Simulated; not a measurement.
# SiAs5: what a guessed cell relaxes into, part 3 of 3

Where does this trial cell of SiAs5 go when cell and atoms are let free?

DFT PBE, scalar-relativistic, plane waves, PAW.

## (5) Relaxation on the finer mesh

The end of the coarse run is made exact in the group found at a tolerance of 0.06 Å and reduced to its primitive cell.

The input, input.yaml:

```yaml
crystal:
  lattice:
    - [5.3669401174, 0.0, 0.0]
    - [-2.6834700587, 4.6479064823, 0.0]
    - [0.0, 0.0, 4.8949317427]
  atoms:
    - { symbol: Si, position: [0.0, 0.0, 0.5] }
    - { symbol: As, position: [0.3333333333, 0.6666666667, 0.5] }
    - { symbol: As, position: [0.1630827035, 0.8369172965, 0.0] }
    - { symbol: As, position: [0.1630827035, 0.3261654071, 0.0] }
    - { symbol: As, position: [0.6738345929, 0.8369172965, 0.0] }
    - { symbol: As, position: [0.6666666667, 0.3333333333, 0.5] }
basis:
  ecutwfc: 420
kpoints:
  mp_grid: { grid: [12, 12, 8] }
hamiltonian:
  xc: pbe
scf:
  occupations: { method: gaussian, width: 0.1 }
output:
  forces: true
  stress: true
  eigenvalues: true
relax:
  adjacent_minimum: "off"
  f_tol: 0.01
  max_steps: 80
  cell: { stress_tol: 0.05 }
```

Started as:

```bash
> dft run input.yaml --threads 1 --pin off --max-ram 2560MiB --backend cpu --events-out ev --progress --plain --runs-dir out
```

What it wrote:

```text
Warning: RAYON_NUM_THREADS=1 ignored (pool sized by the plan → 1); use --threads N
Engine: dft, aarch64-unknown-linux-gnu
Pseudopotentials: kind: paw
Pseudopotential: Si, paw, valence charge 4, recommended cutoff 420 eV (normal), Si.paw
Pseudopotential: As, paw, valence charge 15, recommended cutoff 420 eV (normal), As.paw
Functional definition: PBE
  parameter kappa = 0.804
  parameter beta = 0.06672455060314922
  exchange = pbe_x(kappa = kappa, mu = beta*pi^2/3)
  correlation = pbe_c(beta = beta)
Crystal: 6 atoms, lattice volume = 122.104 Å³
Basis set: ecut = 420 eV, 2363 PW (Γ), exchange–correlation on 72×72×72 points (8 copies of the dense FFT grid, shifted against one another)
Bands: 48, of which v1, the nominal top of the filled ones, is band 40 counted from 1 (39 counted from 0)
Symmetry: 12 space group operations
Space group: P-6m2 (ITA 187), of the structure as read, at distance tolerance 5.0e-5 Å
k-points: 95 of 1152 (time reversal used)
Non-local potential: Si, projectors of the file, l = 0: 2, l = 1: 2, l = 2: 2
Non-local potential: As, projectors of the file, l = 0: 2, l = 1: 2, l = 2: 3, l = 3: 1
PAW form: soft (Blöchl's): semilocal exchange-correlation on the pseudo side does not see the compensation charge
PAW one-centre angular grid: Si, 110 points (default); XC on 64 Gauss nodes
PAW one-centre angular grid: As, 590 points (default); XC on 64 Gauss nodes
Initial density: superposition of atomic densities (neutral atoms: chi_scale 0, normalization atom), corrected by the library's trained network
Initial wavefunctions: pseudopotential atomic-orbital guess
Functional: x = pbe(κ = 0.804, μ = 0.2195149727645171), c = pbe(β = 0.06672455060314922)
SCF iter   1: F=—  HF=-24912.604736 eV  |F-HF|=—  |Δ(HF+E_count)|=         —  Δρ=3.57e-3  dr2=4.50e-2  ethr=1.77e-3  ⟨swp⟩=6.5  Hψ=16819  notcnv=0  defer=7
preconditioner: auto → Kerker (q_TF=auto, 2.537 Å⁻¹)  [metal: Δε(μ)=0.009 eV  Ē_g=8.376 eV  σ=0.100 eV  W_gap=0.05  n_scr=26 (ndim 8)  ℏωp=18.1 eV  f_vac=0.009  D(μ)=3.44/eV (n_scr^D=20)]
SCF iter   2: F=—  HF=-24912.599353 eV  |F-HF|=—  |Δ(HF+E_count)|=   5.38e-3  Δρ=1.27e-3  dr2=3.54e-3  ethr=5.70e-5  ⟨swp⟩=1.0  Hψ=5321  notcnv=0  defer=10
SCF iter   3: F=—  HF=-24912.599263 eV  |F-HF|=—  |Δ(HF+E_count)|=   9.04e-5  Δρ=6.08e-4  dr2=6.58e-4  ethr=4.48e-6  ⟨swp⟩=2.0  Hψ=5311  notcnv=0  defer=10
SCF iter   4: F=—  HF=-24912.599329 eV  |F-HF|=—  |Δ(HF+E_count)|=   6.60e-5  Δρ=2.82e-4  dr2=1.36e-4  ethr=8.33e-7  ⟨swp⟩=1.8  Hψ=4617  notcnv=0  defer=10
SCF iter   5: F=—  HF=-24912.599362 eV  |F-HF|=—  |Δ(HF+E_count)|=   3.28e-5  Δρ=8.55e-5  dr2=2.08e-5  ethr=1.72e-7  ⟨swp⟩=2.0  Hψ=5575  notcnv=0  defer=10
SCF iter   6: F=—  HF=-24912.599338 eV  |F-HF|=—  |Δ(HF+E_count)|=   2.39e-5  Δρ=2.29e-5  dr2=1.22e-6  ethr=2.63e-8  ⟨swp⟩=2.0  Hψ=5740  notcnv=0  defer=10
SCF iter   7: F=-24912.599338 eV  HF=-24912.599338 eV  |F-HF|=5.53e-8  |Δ(HF+E_count)|=   3.86e-7  Δρ=6.09e-6  dr2=5.19e-8  ethr=1.27e-10  ⟨swp⟩=6.8  Hψ=20539  notcnv=0
SCF 1 converged in 7 iterations: F = -24912.599338 eV  dr2 = 5.19e-8
relax step   1: F+E_penalty+E_count = -24912.59933806 eV  Δ(F+E_penalty+E_count) = +0.000e0 eV  max|allowed force component| = 5.152e-2 eV/Å  Δτ_max = 0.0000 Å  P = -0.025 GPa  Ω = 122.104 Å³  (7 SCF iters, dr2 threshold 1.00e-7 eV, accepted)
Crystal: 6 atoms, lattice volume = 122.227 Å³
Basis set: ecut = 420 eV, 2387 PW (Γ), exchange–correlation on 72×72×72 points (8 copies of the dense FFT grid, shifted against one another)
Initial density: handed on by an earlier stage of this run
Initial wavefunctions: those handed on with the density
iter 1 solved again at ethr=1.53e-6 eV; its pass at ethr=3.10e-3 eV (dr2=1.21e-3 eV) is discarded
SCF iter   1: F=—  HF=-24912.620786 eV  |F-HF|=—  |Δ(HF+E_count)|=         —  Δρ=8.13e-4  dr2=1.30e-3  ethr=1.53e-6  ⟨swp⟩=2.2  Hψ=22105  notcnv=0
preconditioner: auto → Kerker (q_TF=auto, 2.537 Å⁻¹)  [metal: Δε(μ)=0.007 eV  Ē_g=8.381 eV  σ=0.100 eV  W_gap=0.04  n_scr=28 (ndim 8)  ℏωp=18.1 eV  f_vac=0.007  D(μ)=3.97/eV (n_scr^D=26)]
SCF iter   2: F=—  HF=-24912.620621 eV  |F-HF|=—  |Δ(HF+E_count)|=   1.66e-4  Δρ=5.07e-4  dr2=4.66e-4  ethr=1.53e-6  ⟨swp⟩=1.0  Hψ=4560  notcnv=0
SCF iter   3: F=—  HF=-24912.620525 eV  |F-HF|=—  |Δ(HF+E_count)|=   9.59e-5  Δρ=1.11e-4  dr2=2.19e-5  ethr=5.90e-7  ⟨swp⟩=2.2  Hψ=6277  notcnv=0
SCF iter   4: F=—  HF=-24912.620516 eV  |F-HF|=—  |Δ(HF+E_count)|=   8.27e-6  Δρ=4.61e-5  dr2=4.73e-6  ethr=2.77e-8  ⟨swp⟩=2.0  Hψ=8336  notcnv=0
SCF iter   5: F=—  HF=-24912.620517 eV  |F-HF|=—  |Δ(HF+E_count)|=   8.55e-7  Δρ=1.60e-5  dr2=6.98e-7  ethr=5.99e-9  ⟨swp⟩=2.2  Hψ=6154  notcnv=0
SCF iter   6: F=-24912.620517 eV  HF=-24912.620518 eV  |F-HF|=8.63e-8  |Δ(HF+E_count)|=   3.09e-7  Δρ=7.82e-6  dr2=2.39e-7  ethr=7.59e-10  ⟨swp⟩=4.6  Hψ=16495  notcnv=0
SCF 2 converged in 6 iterations: F = -24912.620517 eV  dr2 = 2.39e-7
relax step   2: F+E_penalty+E_count = -24912.62051744 eV  Δ(F+E_penalty+E_count) = -2.118e-2 eV  max|allowed force component| = 2.998e-2 eV/Å  Δτ_max = 0.0056 Å  P = +0.018 GPa  Ω = 122.227 Å³  energy of the carried Pulay correction = -1.744e-5 eV  (6 SCF iters, dr2 threshold 6.00e-7 eV, accepted)
Crystal: 6 atoms, lattice volume = 123.060 Å³
Basis set: ecut = 420 eV, 2411 PW (Γ), exchange–correlation on 72×72×72 points (8 copies of the dense FFT grid, shifted against one another)
iter 1 solved again at ethr=1.40e-5 eV; its pass at ethr=3.10e-3 eV (dr2=1.11e-2 eV) is discarded
SCF iter   1: F=—  HF=-24912.661854 eV  |F-HF|=—  |Δ(HF+E_count)|=         —  Δρ=2.65e-3  dr2=1.23e-2  ethr=1.40e-5  ⟨swp⟩=2.0  Hψ=24795  notcnv=0
preconditioner: auto → Kerker (q_TF=auto, 2.534 Å⁻¹)  [metal: Δε(μ)=0.012 eV  Ē_g=8.390 eV  σ=0.100 eV  W_gap=0.07  n_scr=28 (ndim 8)  ℏωp=18.0 eV  f_vac=0.007  D(μ)=4.06/eV (n_scr^D=28)]
SCF iter   2: F=—  HF=-24912.660109 eV  |F-HF|=—  |Δ(HF+E_count)|=   1.74e-3  Δρ=1.68e-3  dr2=4.71e-3  ethr=1.40e-5  ⟨swp⟩=1.0  Hψ=4561  notcnv=0
SCF iter   3: F=—  HF=-24912.659202 eV  |F-HF|=—  |Δ(HF+E_count)|=   9.07e-4  Δρ=2.74e-4  dr2=1.33e-4  ethr=5.96e-6  ⟨swp⟩=2.0  Hψ=5922  notcnv=0
SCF iter   4: F=—  HF=-24912.659195 eV  |F-HF|=—  |Δ(HF+E_count)|=   7.35e-6  Δρ=1.34e-4  dr2=3.85e-5  ethr=1.68e-7  ⟨swp⟩=2.0  Hψ=8371  notcnv=0
SCF iter   5: F=—  HF=-24912.659203 eV  |F-HF|=—  |Δ(HF+E_count)|=   7.95e-6  Δρ=5.42e-5  dr2=7.53e-6  ethr=4.87e-8  ⟨swp⟩=2.0  Hψ=8291  notcnv=0
SCF iter   6: F=—  HF=-24912.659206 eV  |F-HF|=—  |Δ(HF+E_count)|=   3.08e-6  Δρ=2.32e-5  dr2=1.87e-6  ethr=9.53e-9  ⟨swp⟩=2.0  Hψ=8335  notcnv=0
SCF iter   7: F=-24912.659206 eV  HF=-24912.659206 eV  |F-HF|=2.29e-8  |Δ(HF+E_count)|=   4.47e-7  Δρ=1.33e-5  dr2=5.48e-7  ethr=7.59e-10  ⟨swp⟩=5.7  Hψ=19137  notcnv=0
SCF 3 converged in 7 iterations: F = -24912.659206 eV  dr2 = 5.48e-7
relax step   3: F+E_penalty+E_count = -24912.65920617 eV  Δ(F+E_penalty+E_count) = -3.869e-2 eV  max|allowed force component| = 8.170e-2 eV/Å  Δτ_max = 0.0003 Å  P = +0.102 GPa  Ω = 123.060 Å³  energy of the carried Pulay correction = -1.352e-4 eV  (7 SCF iters, dr2 threshold 6.00e-7 eV, accepted)
[... 10 lines left out ...]
relax step   4: F+E_penalty+E_count = -24912.66295742 eV  Δ(F+E_penalty+E_count) = -3.751e-3 eV  max|allowed force component| = 3.660e-2 eV/Å  Δτ_max = 0.0200 Å  P = -0.173 GPa  Ω = 123.720 Å³  energy of the carried Pulay correction = -2.280e-4 eV  (6 SCF iters, dr2 threshold 4.17e-7 eV, accepted)
[... 11 lines left out ...]
relax step   5: F+E_penalty+E_count = -24912.66317703 eV  Δ(F+E_penalty+E_count) = -2.196e-4 eV  max|allowed force component| = 5.117e-2 eV/Å  Δτ_max = 0.0183 Å  P = +0.302 GPa  Ω = 123.558 Å³  energy of the carried Pulay correction = -2.052e-4 eV  (7 SCF iters, dr2 threshold 1.82e-7 eV, accepted)
[... 10 lines left out ...]
relax step   6: F+E_penalty+E_count = -24912.66389580 eV  Δ(F+E_penalty+E_count) = -7.188e-4 eV  max|allowed force component| = 9.082e-3 eV/Å  Δτ_max = 0.0089 Å  P = -0.043 GPa  Ω = 123.884 Å³  energy of the carried Pulay correction = -2.509e-4 eV  (6 SCF iters, dr2 threshold 2.63e-7 eV, accepted)
Initial wavefunctions: pseudopotential atomic-orbital guess (no wavefunctions were taken with the density)
iter 1 solved again at ethr=2.86e-8 eV; its pass at ethr=3.10e-3 eV (dr2=2.26e-5 eV) is discarded
SCF iter   1: F=—  HF=-24912.664705 eV  |F-HF|=—  |Δ(HF+E_count)|=         —  Δρ=6.39e-5  dr2=3.96e-7  ethr=2.86e-8  ⟨swp⟩=3.0  Hψ=26967  notcnv=0
preconditioner: auto → Kerker (q_TF=auto, 2.531 Å⁻¹)  [metal: Δε(μ)=0.005 eV  Ē_g=8.364 eV  σ=0.100 eV  W_gap=0.03  n_scr=28 (ndim 8)  ℏωp=18.0 eV  f_vac=0.009  D(μ)=4.57/eV (n_scr^D=28)]
SCF iter   2: F=—  HF=-24912.664745 eV  |F-HF|=—  |Δ(HF+E_count)|=   3.96e-5  Δρ=3.39e-5  dr2=1.40e-7  ethr=5.01e-10  ⟨swp⟩=2.0  Hψ=8339  notcnv=0
SCF iter   3: F=—  HF=-24912.664750 eV  |F-HF|=—  |Δ(HF+E_count)|=   5.68e-6  Δρ=5.53e-6  dr2=2.62e-8  ethr=1.77e-10  ⟨swp⟩=2.0  Hψ=6015  notcnv=0
SCF iter   4: F=—  HF=-24912.664750 eV  |F-HF|=—  |Δ(HF+E_count)|=   7.96e-8  Δρ=1.94e-6  dr2=9.28e-9  ethr=3.31e-11  ⟨swp⟩=2.0  Hψ=8333  notcnv=0
SCF iter   5: F=—  HF=-24912.664750 eV  |F-HF|=—  |Δ(HF+E_count)|=   1.08e-8  Δρ=7.24e-7  dr2=1.81e-9  ethr=1.18e-11  ⟨swp⟩=2.0  Hψ=6401  notcnv=0
SCF iter   6: F=—  HF=-24912.664750 eV  |F-HF|=—  |Δ(HF+E_count)|=    0.00e0  Δρ=4.30e-7  dr2=1.88e-10  ethr=2.29e-12  ⟨swp⟩=2.0  Hψ=6431  notcnv=0
SCF iter   7: F=-24912.664750 eV  HF=-24912.664750 eV  |F-HF|=1.46e-11  |Δ(HF+E_count)|=  3.49e-10  Δρ=1.02e-7  dr2=9.56e-12  ethr=1.00e-12  ⟨swp⟩=4.0  Hψ=15491  notcnv=0
SCF 7 converged in 7 iterations: F = -24912.664750 eV  dr2 = 9.56e-12
relax step   7: F+E_penalty+E_count = -24912.66475028 eV  Δ(F+E_penalty+E_count) = -8.545e-4 eV  max|allowed force component| = 9.333e-3 eV/Å  Δτ_max = 0.0000 Å  P = -0.030 GPa  Ω = 123.884 Å³  stress off target by 4.52e-2 GPa  SCF on the basis re-selected at this cell (its energy is not comparable with the rows above)  (7 SCF iters)
basis re-selected at this cell: Δ(F+E_penalty+E_count) = -8.545e-4 eV, ΔP = +0.013 GPa vs the last step (what re-selecting the basis moved, of the pressure what is left beyond the Pulay correction that the steps carried, after the strain that the cell walked since its last selection, with what the two solves' SCF thresholds leave and, on support functions, any second-order correction that the steps lacked; it is no measure of the basis error at this ecutwfc). This SCF's stress stands 4.52e-2 GPa from its target on what of the cell is left free (relax.cell.stress_tol is 5.00e-2 GPa) and its largest allowed force component is 9.33e-3 eV/Å (relax.f_tol is 1.00e-2 eV/Å): within both
SCF converged after 7 iterations
Free energy (F): -24912.664750 eV
Harris-Foulkes:  -24912.664750 eV  (|F-HF|=1.46e-11)
Internal energy: -24912.641916 eV  (E = F + TS)
E sigma→0 (E₀):  -24912.653333 eV
Entropy (-TS):   -0.022834 eV (-3.806 meV/atom)
Fermi energy:    10.254281 eV
--- Per-component energies (eV) ---
  E_band       = -1164.941164
  E_kinetic    = 546.618337
  E_local      = -8803.972089  (includes V_loc(G=0)·N_el)
  E_nonlocal   = -3328.973802
  E_hartree    = 4847.796181
  E_xc         = -449.715718
  E_vxc        = -440.483963  (∫ρ·V_xc dr)
  E_paw        = -9682.794928  (= ΣΔE_a)
  E_vpaw       = 1166.277691  (= ΣTr[D̂ρ^β])
  E_aug_tail   = 0.000041  (compensation charges beyond the density's cutoff)
  E_ewald      = -8041.599939
  E_smearing   = -0.022834  (= −TS)
  E_closure    = -0.000000  (closes the sum)
  Σ components = -24912.664750   (vs F -24912.664750, Δ=0.00e0)
--- Forces (eV/Å), atoms counted from 1 ---
  atom   1  Si     0.00000000     0.00000000     0.00000000
  atom   2  As     0.00000000    -0.00000000     0.00000000
  atom   3  As    -0.00808297     0.00466670     0.00000000
  atom   4  As     0.00000000    -0.00933341     0.00000000
  atom   5  As     0.00808297     0.00466670     0.00000000
  atom   6  As     0.00000000     0.00000000     0.00000000
  max |Σ_I F_I| component: 5.49e-17 eV/Å
--- Stress (GPa, compression-positive) ---
       -0.045224      -0.000000       0.000000
       -0.000000      -0.045224       0.000000
        0.000000       0.000000       0.000913
  P = ⅓ Tr σ = -0.0298 GPa (-0.298 kbar)
--- Band table (eV; the first three rows and the last of 95) ---
  k-point 0: bands = ["-26.0841", "-26.0793", "-26.0793", "-26.0699", "-26.0699", "-25.9553", "-25.9234", "-25.9234", "-25.8931", "-25.8501", "-25.8501", "-25.8400", "-25.8190", "-25.8190", "-25.8170", "-25.8170", "-25.8079", "-25.8045", "-25.8045", "-25.7676", "-25.5355", "-25.5355", "-25.4838", "-25.4838", "-25.4672", "-4.5364", "-1.0789", "1.1573", "1.3180", "1.3180", "3.0533", "3.8521", "5.6287", "5.6287", "5.8066", "8.1046", "8.1046", "8.7921", "8.7921", "9.4195", "9.8293", "9.8293", "10.4981", "13.9943", "15.2075", "15.2075", "15.4818", "15.4818"]
  k-point 1: bands = ["-26.0843", "-26.0793", "-26.0793", "-26.0699", "-26.0699", "-25.9553", "-25.9235", "-25.9235", "-25.8929", "-25.8502", "-25.8502", "-25.8401", "-25.8190", "-25.8190", "-25.8170", "-25.8170", "-25.8079", "-25.8044", "-25.8044", "-25.7676", "-25.5355", "-25.5355", "-25.4838", "-25.4838", "-25.4672", "-4.4798", "-1.2563", "1.1931", "1.3423", "1.3423", "2.8422", "4.3560", "5.5965", "5.6949", "5.6949", "7.6760", "7.6760", "8.5569", "8.5569", "9.8455", "10.3160", "10.4745", "10.4745", "14.3344", "14.8726", "15.3609", "15.3609", "15.7276"]
  k-point 2: bands = ["-26.0845", "-26.0793", "-26.0793", "-26.0699", "-26.0699", "-25.9554", "-25.9235", "-25.9235", "-25.8925", "-25.8504", "-25.8504", "-25.8401", "-25.8190", "-25.8190", "-25.8170", "-25.8170", "-25.8079", "-25.8043", "-25.8043", "-25.7676", "-25.5355", "-25.5355", "-25.4838", "-25.4838", "-25.4672", "-4.3234", "-1.6764", "1.2861", "1.4034", "1.4034", "2.7118", "4.5472", "5.8847", "5.8847", "5.9645", "7.0207", "7.0207", "8.0907", "8.0907", "9.9189", "10.8224", "11.6233", "11.6233", "13.1673", "15.2473", "15.5425", "15.5425", "15.9255"]
  k-point 94: bands = ["-26.0847", "-26.0794", "-26.0793", "-26.0700", "-26.0699", "-25.9171", "-25.9024", "-25.8946", "-25.8768", "-25.8591", "-25.8426", "-25.8398", "-25.8334", "-25.8288", "-25.8270", "-25.8196", "-25.8158", "-25.8142", "-25.8131", "-25.8077", "-25.5354", "-25.5352", "-25.4838", "-25.4838", "-25.4671", "-2.8294", "-1.8860", "-1.0636", "-0.2293", "0.7099", "1.5103", "6.9964", "7.0375", "7.2835", "7.5728", "7.8785", "8.3073", "10.1221", "10.1405", "10.3103", "11.1900", "11.3394", "12.5676", "12.6162", "12.8927", "13.0840", "13.1178", "13.9548"]
--- Relaxed structure (6 steps of the walk, 6 accepted, 1 SCFs on fresh bases) ---
  F+E_penalty+E_count = -24912.66475028 eV   max|allowed force component| = 9.333e-3 eV/Å   (the final SCF, on the basis selected at the relaxed cell)
  cell:  # Å, volume = 123.8839 Å³
    - [5.244837374421258, -2.222383659361931e-33, 0.0]
    - [-2.622418687210629, 4.542162404966884, 0.0]
    - [0.0, 0.0, 5.200201444020993]
  atoms:
    - { symbol: Si, position: [-6.317608246456663e-18, -1.2008432667433919e-17, 0.5] }
    - { symbol: As, position: [0.3333333333333333, 0.6666666666666667, 0.5] }
    - { symbol: As, position: [0.1605522095233114, 0.8394477904766888, 0.0] }
    - { symbol: As, position: [0.1605522095233113, 0.3211044190466226, 0.0] }
    - { symbol: As, position: [0.6788955809533774, 0.8394477904766888, 0.0] }
    - { symbol: As, position: [0.6666666666666667, 0.3333333333333333, 0.5] }
```

Run time: 5.3 min. Hardware: 1 thread of Arm Neoverse V2, shared host; peak memory 0.63 GiB.

The steps of the relaxation:

| step | energy from step 1 (eV/cell) | largest force component (eV/Å) | pressure (GPa) | volume (Å³) |
| --- | --- | --- | --- | --- |
| 1 | 0.0000 | 0.0515 | -0.02 | 122.10 |
| 2 | -0.0212 | 0.0300 | 0.02 | 122.23 |
| 3 | -0.0599 | 0.0817 | 0.10 | 123.06 |
| 4 | -0.0636 | 0.0366 | -0.17 | 123.72 |
| 5 | -0.0638 | 0.0512 | 0.30 | 123.56 |
| 6 | -0.0646 | 0.0091 | -0.04 | 123.88 |
| 7 | -0.0654 | 0.0093 | -0.03 | 123.88 |

Step 1 is the start. Step 7 repeats the geometry before it on a plane-wave basis chosen anew for that cell, so its energy need not be comparable with the rows above.

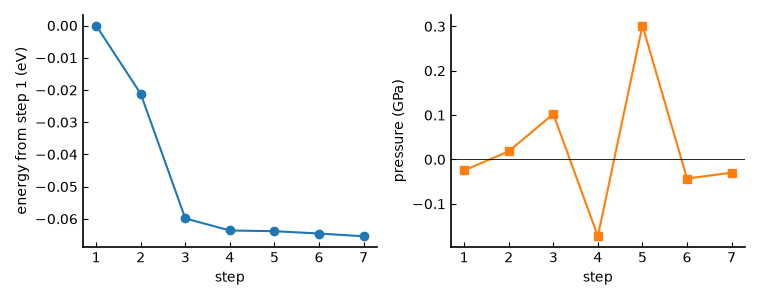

Energy and pressure along the relaxation.

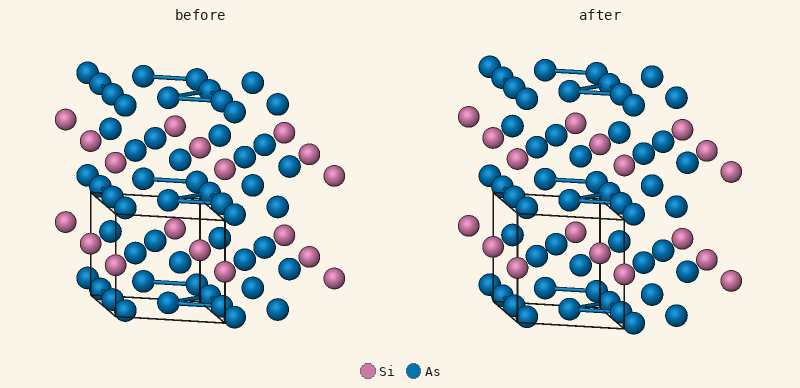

The structure before (left) and after (right) the relaxation, drawn at the same scale.

|  | before | after | change |
| --- | --- | --- | --- |
| a (Å) | 5.367 | 5.245 | -2.3 % |
| b (Å) | 5.367 | 5.245 | -2.3 % |
| c (Å) | 4.895 | 5.200 | +6.2 % |
| volume (Å³/atom) | 20.35 | 20.65 | +1.5 % |
| shortest distance (Å) | 2.626 | 2.526 | -3.8 % |
| space group (0.01 Å) | P-6m2 | P-6m2 | same |

The run keeps the 12 symmetry operations of the start, so it could not have lowered the symmetry.

## (6) Results

What follows sums up all 3 parts. Changes of volume or cell count from the first structure of part 1.

```
                              quantity                                                                       value
symmetry at the end (tolerance 0.05 Å)                                                 space group P-6m2 (No. 187)
                     conventional cell  a = 5.245 Å, b = 5.245 Å, c = 5.200 Å, α = 90.00°, β = 90.00°, γ = 120.00°
                                volume                                                               20.65 Å³/atom
              energy over the elements                                                               +0.64 eV/atom
                       gap on the mesh                                                                none (metal)
```

What this shows: The space group P-6m2 (No. 187) is kept, and the volume per atom shrinks by 17.9 % from the first guess. With a positive formation energy it can't be a ground state. No finished test with a distortion of lower symmetry is shown, so the end may be a saddle point.
